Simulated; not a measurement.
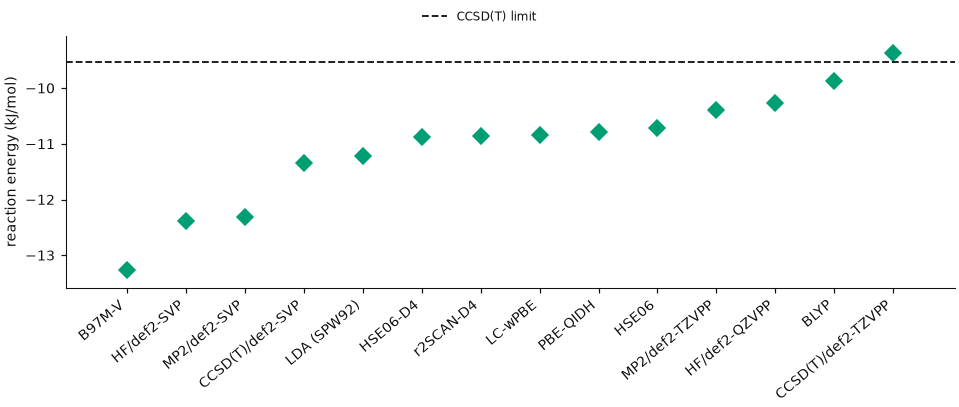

Electronic reaction energy of C₂H₁₀N₂Si (C[Si](C)(N)N) + SiNH₃Cl₂ (N[SiH](Cl)Cl) → CH₈N₂Si (C[SiH](N)N) + CH₅Cl₂NSi (C[Si](N)(Cl)Cl) (SMILES in brackets) at several levels (functionals in def2-TZVPP unless a basis is named), isolated molecules at PBE0-D4 triple-zeta geometries, minima by their frequencies, no zero-point or thermal terms. The line is frozen-core CCSD(T) at the basis limit (MP2 extrapolated from triple and quadruple zeta, plus CCSD(T) less MP2 in a smaller set). PBE-QIDH holds a correlation term that converges slowly with the basis, so part of the distance to the limit is basis error. No dispersion term is added to LC-wPBE, PBE-QIDH, HSE06 and BLYP. The distance of HF/def2-SVP, MP2/def2-SVP, CCSD(T)/def2-SVP, MP2/def2-TZVPP and CCSD(T)/def2-TZVPP to the limit includes basis error.

What range do the values span, the line included?

From −13.3 kJ/mol (B97M-V) to −9.4 kJ/mol (CCSD(T)/def2-TZVPP).

What do zero-point energy and temperature add?

Zero-point change 0.4 kJ/mol; at 298.15 K and 1 bar the CCSD(T) limit plus thermal terms gives an enthalpy of reaction of −9.2 and a free energy of −10.3 kJ/mol (harmonic PBE0-D4 modes, ideal gas).
